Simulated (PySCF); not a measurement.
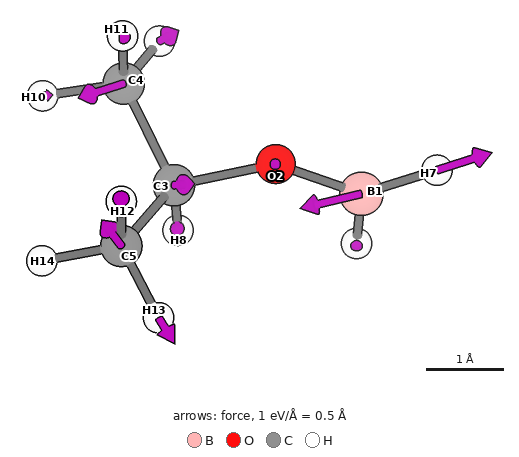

Starting geometry of C3H9BO with the computed forces as purple arrows. Style: ball-and-stick. Shown at a tilt.

The start comes from GFN2-xTB. Its atoms were then displaced at random by about 0.01 Å.

Level of theory: PySCF, PBE0-D3(BJ)/def2-SVP geometry optimisation, gas phase. 

Question: What follows when this structure is relaxed?

Answer: It isn't relaxed: the largest force vector, on the B atom, is 1.78 eV/Å. The final displacements follow the starting forces only in part (cosine between the two patterns 0.35). After 8 geometry steps the energy has fallen by 0.111 eV. The largest move after the best rigid fit is that of an H atom, 0.089 Å. Largest moves by element: H 0.089 Å, O 0.041 Å, B 0.037 Å, C 0.023 Å. Near-neighbour distances that change, for instance: B–H 1.147 → 1.209 Å, C–H 1.075 → 1.100 Å, C–H 1.120 → 1.106 Å, B–H 1.204 → 1.216 Å. Among the angles between lasting bonds that change: C–C–H 114.2° → 110.8°, B–O–C 126.6° → 123.2°, H–C–H 105.7° → 108.5°.

Cost: the PBE0-D3(BJ)/def2-SVP geometry optimisation behind this (14 atoms in its input) needed 41 s of wall time on one thread of Arm Neoverse V1, with a peak memory of 0.48 GiB. The host was shared, so the time is rough.
